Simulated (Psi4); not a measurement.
**Run report: SiPH6 (charge +1), property calculation**

SiPH6, charge +1, SMILES [SiH3][PH3+], computed with B3LYP/aug-cc-pVDZ, RKS (Psi4 1.11).

The geometry comes from this level: GFN2-xTB.

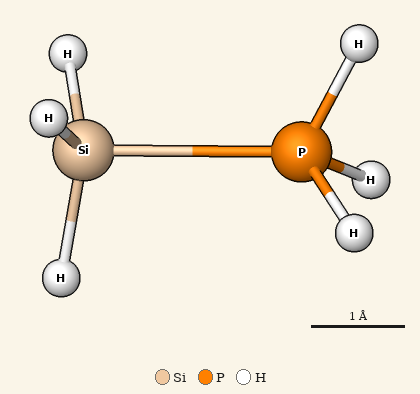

Fig. 1: The structure as given in the input (ball-and-stick view, seen on its broad side). Bond lengths as drawn: H–P 1.38 Å, H–Si 1.46 Å and P–Si 2.36 Å.

**Input (h6psi.py)**
```python
import psi4

psi4.set_memory('1600 MB')
psi4.set_num_threads(1)
psi4.set_output_file('psi4.out', False)

mol = psi4.geometry("""
1 1
Si    -0.470960     0.566370    -1.099950
P      0.365010    -0.443380     0.859200
H     -0.094330    -0.437370    -2.091670
H     -1.888550     0.663780    -0.763060
H      0.295360     1.809660    -1.096990
H      0.210770     0.229090     2.051630
H      1.715080    -0.712290     0.918170
H     -0.132380    -1.675860     1.222670
units angstrom
symmetry c1
""")

psi4.set_options({
    'basis': 'aug-cc-pVDZ',
    'puream': True,
    'scf_type': 'pk',
    'dft_radial_points': 99,
    'dft_spherical_points': 590,
})

E, wfn = psi4.energy("B3LYP", return_wfn=True)
psi4.oeprop(wfn, "DIPOLE", "QUADRUPOLE", "MULLIKEN_CHARGES", "LOWDIN_CHARGES")
print('E =', round(E, 9))
for k, v in sorted(psi4.core.scalar_variables().items()):
    print(f'{k:45s} {v:18.10f}')
```

Run as:
```bash
python h6psi.py
```

**Log**
```
Psi4 1.11 release

   => Loading Basis Set <=

    Name: AUG-CC-PVDZ
    Role: ORBITAL
    Keyword: BASIS

         ---------------------------------------------------------
                                   SCF
                              RKS Reference
                        1 Threads,   1525 MiB Core
         ---------------------------------------------------------

  ==> Geometry <==

    Molecular point group: c1
    Full point group: C1

    Geometry (in Angstrom), charge = 1, multiplicity = 1:

       Center              X                  Y                   Z               Mass
    ------------   -----------------  -----------------  -----------------  -----------------
         SI          -0.443828223737     0.535781305936    -1.039671961705    27.976926534650
         P            0.392141776263    -0.473968694064     0.919478038295    30.973761998420
         H           -0.067198223737    -0.467958694064    -2.031391961705     1.007825032230
         H           -1.861418223737     0.633191305936    -0.702781961705     1.007825032230
         H            0.322491776263     1.779071305936    -1.036711961705     1.007825032230
         H            0.237901776263     0.198501305936     2.111908038295     1.007825032230
         H            1.742211776263    -0.742878694064     0.978448038295     1.007825032230
         H           -0.105248223737    -1.706448694064     1.282948038295     1.007825032230

  Running in c1 symmetry.

  Rotational constants: A =      1.57388  B =      0.16325  C =      0.16324 [cm^-1]
  Rotational constants: A =  47183.68242  B =   4893.97880  C =   4893.79277 [MHz]
  Nuclear repulsion =   97.140784448288514

  Charge       = 1
  Multiplicity = 1
  Electrons    = 34
  Nalpha       = 17
  Nbeta        = 17

  ==> Algorithm <==

  SCF Algorithm Type is PK.
  DIIS enabled.
  MOM disabled.
  Fractional occupation disabled.
  Guess Type is SAD.
  Energy threshold   = 1.00e-06
  Density threshold  = 1.00e-06
  Integral threshold = 1.00e-12

  ==> Primary Basis <==

  Basis Set: AUG-CC-PVDZ
    Blend: AUG-CC-PVDZ
    Number of shells: 52
    Number of basis functions: 108
    Number of Cartesian functions: 112
    Spherical Harmonics?: true
    Max angular momentum: 2

  ==> DFT Potential <==

   => LibXC <=

    Version 7.1.2

   => Composite Functional: B3LYP <=

    B3LYP Hyb-GGA Exchange-Correlation Functional

    Deriv               =              1
    GGA                 =           TRUE
    Meta                =          FALSE

    Exchange Hybrid     =           TRUE
    MP2 Hybrid          =          FALSE

   => Exchange Functionals <=

    0.0800   Slater exchange
    0.7200         Becke 88

   => Exact (HF) Exchange <=

    0.2000               HF

   => Correlation Functionals <=

    0.1900   Vosko, Wilk & Nusair (VWN5_RPA)
    0.8100   Lee, Yang & Parr

   => LibXC Density Thresholds  <==

    XC_HYB_GGA_XC_B3LYP:  1.00E-15

   => Molecular Quadrature <=

    Radial Scheme          =       TREUTLER
    Pruning Scheme         =           NONE
    Nuclear Scheme         =       TREUTLER

    Blocking Scheme        =         OCTREE
    BS radius alpha        =              1
    Pruning alpha          =              1
    Radial Points          =             99
    Spherical Points       =            590
    Total Points           =         449594
    Total Blocks           =           3253
    Max Points             =            256
    Max Functions          =            108
    Weights Tolerance      =       1.00E-15

  ==> Integral Setup <==

  Using in-core PK algorithm.
   Calculation information:
      Number of atoms:                   8
      Number of AO shells:              52
      Number of primitives:            148
      Number of atomic orbitals:       112
      Number of basis functions:       108

      Integral cutoff                 1.00e-12
      Number of threads:                 1

  Performing in-core PK
  Using 34650882 doubles for integral storage.
  We computed 949362 shell quartets total.
  Whereas there are 950131 unique shell quartets.

  ==> DiskJK: Disk-Based J/K Matrices <==

    J tasked:                  Yes
    K tasked:                  Yes
    wK tasked:                  No
    Memory [MiB]:             1037
    Schwarz Cutoff:          1E-12

  Cached 7.7% of DFT collocation blocks in 0.104 [GiB].

  Minimum eigenvalue in the overlap matrix is 2.1184262525E-04.
  Reciprocal condition number of the overlap matrix is 2.1935520473E-05.
    Using symmetric orthogonalization.

  ==> Pre-Iterations <==

  SCF Guess: Superposition of Atomic Densities via on-the-fly atomic UHF (no occupation information).

   -------------------------
    Irrep   Nso     Nmo
   -------------------------
     A        108     108
   -------------------------
    Total     108     108
   -------------------------

  ==> Iterations <==

                        Total Energy        Delta E     RMS |[F,P]|

   @RKS iter SAD:  -634.13176823585900   -6.34132e+02   0.00000e+00
   @RKS iter   1:  -634.17464356590074   -4.28753e-02   1.87305e-03 ADIIS/DIIS
   @RKS iter   2:  -634.19485447319460   -2.02109e-02   1.00029e-03 ADIIS/DIIS
   @RKS iter   3:  -634.20236527921941   -7.51081e-03   1.90448e-04 ADIIS/DIIS
   @RKS iter   4:  -634.20267969330575   -3.14414e-04   3.50819e-05 DIIS
   @RKS iter   5:  -634.20269115687074   -1.14636e-05   4.80440e-06 DIIS
   @RKS iter   6:  -634.20269134247133   -1.85601e-07   1.35396e-06 DIIS
   @RKS iter   7:  -634.20269135780984   -1.53385e-08   1.63322e-07 DIIS
  Energy and wave function converged.

  ==> Post-Iterations <==

   Electrons on quadrature grid:
      Ntotal   =   34.0000002476 ; deviation = 2.476e-07

    Orbital Energies [Eh]
    ---------------------

    Doubly Occupied:

       1A    -77.351660     2A    -66.371505     3A     -6.823921
       4A     -5.517397     5A     -4.985128     6A     -4.985126
       7A     -4.983346     8A     -3.879248     9A     -3.873778
      10A     -3.873772    11A     -0.914295    12A     -0.757560
      13A     -0.642192    14A     -0.642161    15A     -0.569682
      16A     -0.567178    17A     -0.567099

    Virtual:

      18A     -0.223098    19A     -0.203970    20A     -0.203878
      21A     -0.180218    22A     -0.151286    23A     -0.151271
      24A     -0.145905    25A     -0.108234    26A     -0.108217
      27A     -0.098402    28A     -0.076300    29A     -0.076271
      30A     -0.060063    31A     -0.059886    32A     -0.059557
      33A     -0.037748    34A     -0.025290    35A     -0.025265
      36A     -0.014163    37A     -0.010022    38A     -0.009893
      39A      0.010776    40A      0.045359    41A      0.062264
      42A      0.062590    43A      0.079792    44A      0.110535
      45A      0.110695    46A      0.115290    47A      0.115343
      48A      0.119312    49A      0.129351    50A      0.155684
      51A      0.156518    52A      0.183013    53A      0.200429
      54A      0.200960    55A      0.211357    56A      0.211444
      57A      0.238694    58A      0.267403    59A      0.267585
      60A      0.271198    61A      0.283830    62A      0.307999
      63A      0.320425    64A      0.320511    65A      0.368646
      66A      0.369554    67A      0.370840    68A      0.433027
      69A      0.433270    70A      0.460892    71A      0.473522
      72A      0.524200    73A      0.524503    74A      0.563691
      75A      0.564729    76A      0.589412    77A      0.594520
      78A      0.594884    79A      0.627030    80A      0.627054
      81A      0.663670    82A      0.703644    83A      0.704327
      84A      0.848154    85A      0.848284    86A      0.859943
      87A      0.905525    88A      0.944385    89A      0.944431
      90A      1.104944    91A      1.282109    92A      1.347498
      93A      1.383612    94A      1.383686    95A      1.503218
      96A      1.530748    97A      1.531023    98A      1.588503
      99A      1.588546   100A      1.637794   101A      1.638212
     102A      1.662539   103A      1.685457   104A      1.830153
     105A      1.907908   106A      1.908198   107A      1.952323
     108A      1.952682

    Final Occupation by Irrep:
              A
    DOCC [    17 ]
    NA   [    17 ]
    NB   [    17 ]

  @RKS Final Energy:  -634.20269135780984

   => Energetics <=

    Nuclear Repulsion Energy =             97.1407844482885139
    One-Electron Energy =               -1061.5791036099521989
    Two-Electron Energy =                 367.4340248900533084
    DFT Exchange-Correlation Energy =     -37.1983970861994777
    Empirical Dispersion Energy =           0.0000000000000000
    VV10 Nonlocal Energy =                  0.0000000000000000
    Total Energy =                       -634.2026913578099538

Computation Completed

Properties will be evaluated at   0.000000,   0.000000,   0.000000 [a0]

Properties computed using the SCF density matrix

 Multipole Moments:

 ------------------------------------------------------------------------------------
     Multipole            Electronic (a.u.)      Nuclear  (a.u.)        Total (a.u.)
 ------------------------------------------------------------------------------------

 L = 1.  Multiply by 2.5417464519 to convert [e a0] to [Debye]
 Dipole X            :          0.2784185           -0.1185384            0.1598800
 Dipole Y            :         -0.3542513            0.1604107           -0.1938406
 Dipole Z            :          0.6797720           -0.3039032            0.3758688
 Magnitude           :                                                    0.4521207

 ------------------------------------------------------------------------------------

	total time  =         15 seconds =       0.25 minutes

Properties will be evaluated at   0.000000,   0.000000,   0.000000 [a0]
OEProp: No title given, name of density matrix used for the following properties is 'SCF density'

 Multipole Moments:

 ------------------------------------------------------------------------------------
     Multipole            Electronic (a.u.)      Nuclear  (a.u.)        Total (a.u.)
 ------------------------------------------------------------------------------------

 L = 1.  Multiply by 2.5417464519 to convert [e a0] to [Debye]
 Dipole X            :          0.2784185           -0.1185384            0.1598800
 Dipole Y            :         -0.3542513            0.1604107           -0.1938406
 Dipole Z            :          0.6797720           -0.3039032            0.3758688
 Magnitude           :                                                    0.4521207

 L = 2.  Multiply by 1.3450342976 to convert [e a0^2] to [Debye ang]
 Quadrupole XX       :        -59.3599681           41.9270406          -17.4329275
 Quadrupole XY       :         26.5485111          -27.7041477           -1.1556366
 Quadrupole XZ       :        -51.5074709           53.7480799            2.2406089
 Quadrupole YY       :        -69.4042502           52.4118304          -16.9924199
 Quadrupole YZ       :         62.1811238          -64.8908239           -2.7097001
 Quadrupole ZZ       :       -158.0238591          144.8893356          -13.1345236
 Traceless XX        :         36.2360577          -37.8156949           -1.5796372
 Traceless YY        :         26.1917756          -27.3309052           -1.1391296
 Traceless ZZ        :        -62.4278333           65.1466001            2.7187667

 ------------------------------------------------------------------------------------
  Mulliken Charges: (a.u.)
   Center  Symbol    Alpha    Beta     Spin     Total
       1    SI     7.34838  7.34838  0.00000 -0.69676
       2     P     7.85771  7.85771  0.00000 -0.71543
       3     H     0.28558  0.28558  0.00000  0.42884
       4     H     0.28555  0.28555  0.00000  0.42889
       5     H     0.28551  0.28551  0.00000  0.42898
       6     H     0.31244  0.31244  0.00000  0.37512
       7     H     0.31175  0.31175  0.00000  0.37650
       8     H     0.31308  0.31308  0.00000  0.37384

   Total alpha = 17.00000, Total beta = 17.00000, Total charge =  1.00000

  Lowdin Charges: (a.u.)
   Center  Symbol    Alpha    Beta     Spin     Total
       1    SI     6.63361  6.63361  0.00000  0.73279
       2     P     7.05869  7.05869  0.00000  0.88262
       3     H     0.55485  0.55485  0.00000 -0.10971
       4     H     0.55488  0.55488  0.00000 -0.10975
       5     H     0.55483  0.55483  0.00000 -0.10966
       6     H     0.54777  0.54777  0.00000 -0.09555
       7     H     0.54770  0.54770  0.00000 -0.09539
       8     H     0.54768  0.54768  0.00000 -0.09535

  Total alpha = 17.00000, Total beta = 17.00000, Total charge =  1.00000
```

**Standard output**
```
E = -634.202691358
CURRENT ENERGY                                   -634.2026913578
CURRENT REFERENCE ENERGY                         -634.2026913578
DD SOLVATION ENERGY                                 0.0000000000
DFT FUNCTIONAL TOTAL ENERGY                      -634.2026913578
DFT TOTAL ENERGY                                 -634.2026913578
DFT VV10 ENERGY                                     0.0000000000
DFT XC ENERGY                                     -37.1983970862
GRID ELECTRONS ALPHA                               17.0000001238
GRID ELECTRONS BETA                                17.0000001238
GRID ELECTRONS TOTAL                               34.0000002476
NUCLEAR REPULSION ENERGY                           97.1407844483
ONE-ELECTRON ENERGY                             -1061.5791036100
PCM POLARIZATION ENERGY                             0.0000000000
PE ENERGY                                           0.0000000000
SCF ITERATION ENERGY                             -634.2026913578
SCF ITERATIONS                                      7.0000000000
SCF TOTAL ENERGY                                 -634.2026913578
TWO-ELECTRON ENERGY                               367.4340248901
XC GRID RADIAL POINTS                              99.0000000000
XC GRID SPHERICAL POINTS                          590.0000000000
XC GRID TOTAL POINTS                           449594.0000000000
```

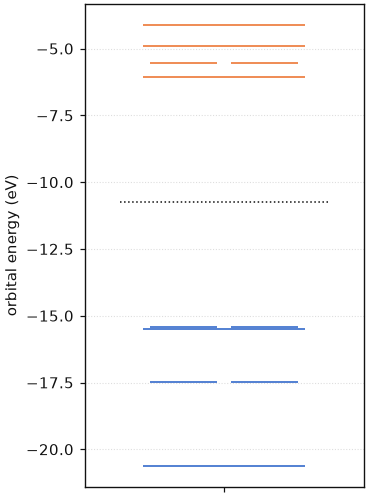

Fig. 2: Orbital energies near the frontier; the dotted line parts filled from empty levels, and levels within 0.02 eV of each other stand side by side. Highest filled −15.43 eV, lowest empty −6.07 eV, 9.36 eV apart.

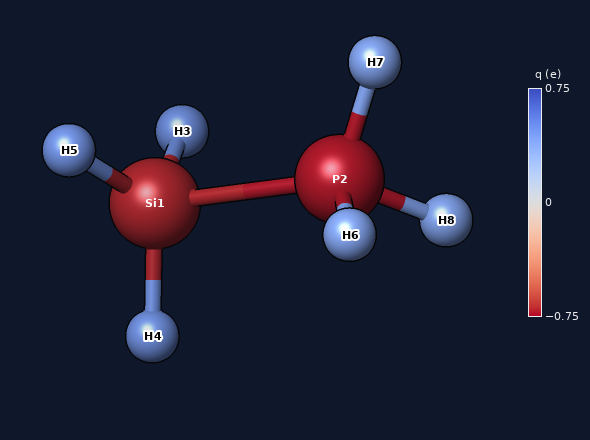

Fig. 3: Mulliken charges, as the colour of each atom (ball-and-stick view, seen at a tilt; atoms are numbered from 1 in the order of the input). By element: Si −0.70, P −0.72 and H +0.37 to +0.43 e.

**Key numbers**

```tsv
quantity	value
outcome	converged
total energy	−634.202691 hartree
basis functions	108
HOMO	−15.43 eV
LUMO	−6.07 eV
hardware	1 thread of AMD EPYC (Zen 5), 16 GiB of memory available, shared host
wall time	17 s
peak memory	0.69 GiB
```
